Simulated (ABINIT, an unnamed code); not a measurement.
The vibrational modes at Γ computed for AgC, space group Fm-3m.

Level of theory: DFT LDA, scalar-relativistic, plane waves, PAW, in the unnamed code. Settings: cutoff 420 eV, 12×12×12 k-mesh, Fermi-Dirac occupations, smearing width 0.27211 eV.

The structure was built from a prototype and need not be the compound's stable phase.

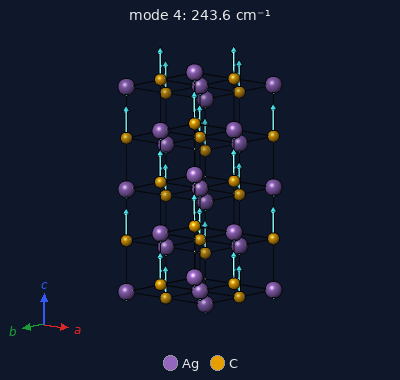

Displacement patterns of mode 4 at Γ; arrows are exaggerated. 1×1×2 conventional cells are drawn. Some periodic images of atoms are drawn too.

Question: Read off the main features.

The highest mode in this list at Γ, 243.6 cm⁻¹, is mostly motion of C (90 % of the kinetic energy). 2 atoms give 6 modes, of which three are translations at zero and 3 are optical. In the optical mode the centre of mass rests, so C takes the share M(Ag)/(M(C) + M(Ag)) = 90 % of the kinetic energy.

No LO-TO term; unit eigenvectors of the mass-weighted matrix. The modes at Γ (shares of kinetic energy by element, %):

| mode | frequency (cm⁻¹) | symmetry | Ag % | C % |
| --- | --- | --- | --- | --- |
| 1 | 0.0 | T1u | 90 | 10 |
| 2 | 0.0 | T1u | 90 | 10 |
| 3 | 0.0 | T1u | 90 | 10 |
| 4 | 243.6 | T1u | 10 | 90 |
| 5 | 243.6 | T1u | 10 | 90 |
| 6 | 243.6 | T1u | 10 | 90 |

Measured cost: 5.4 s on 4 threads of Arm Neoverse V1, shared host (unnamed code, DFPT phonons, LDA, AgC, 2 atoms, k-mesh 12×12×12, cutoff 420 eV).

[Hosts, paths, dates, database ids (printed as entryN), source tags and the programs' standing remarks are cut or masked in the printed files.]
